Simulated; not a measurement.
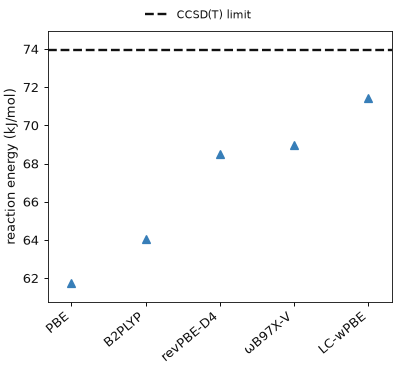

Electronic reaction energy of SiNH₅SeSO (N[Si](O)(S)[SeH]) + H₂Se ([SeH2]) → H₂Se₂ ([SeH][SeH]) + SiNH₅SO (N[SiH](O)S) (SMILES in brackets) at several levels (functionals in def2-TZVPP unless a basis is named), isolated molecules at PBE0-D4 triple-zeta geometries, minima by their frequencies, no zero-point or thermal terms. The line is frozen-core CCSD(T) at the basis limit (MP2 extrapolated from triple and quadruple zeta, plus CCSD(T) less MP2 in a smaller set). B2PLYP holds a correlation term that converges slowly with the basis, so part of the distance to the limit is basis error. No dispersion term is added to PBE, B2PLYP and LC-wPBE.

Which level comes closest to the line (CCSD(T) limit), and which misses most?

Closest LC-wPBE (71.5 kJ/mol), against 74.0 kJ/mol; farthest PBE (61.7 kJ/mol).

What do zero-point energy and temperature add?

Zero-point change 5.0 kJ/mol; at 298.15 K and 1 bar the CCSD(T) limit plus thermal terms gives an enthalpy of reaction of 75.6 and a free energy of 74.9 kJ/mol (harmonic PBE0-D4 modes, ideal gas).

Known limits of this run: no scalar relativity up to krypton; outer-core shells are correlated without core-valence functions, which makes the correlated values less sure.
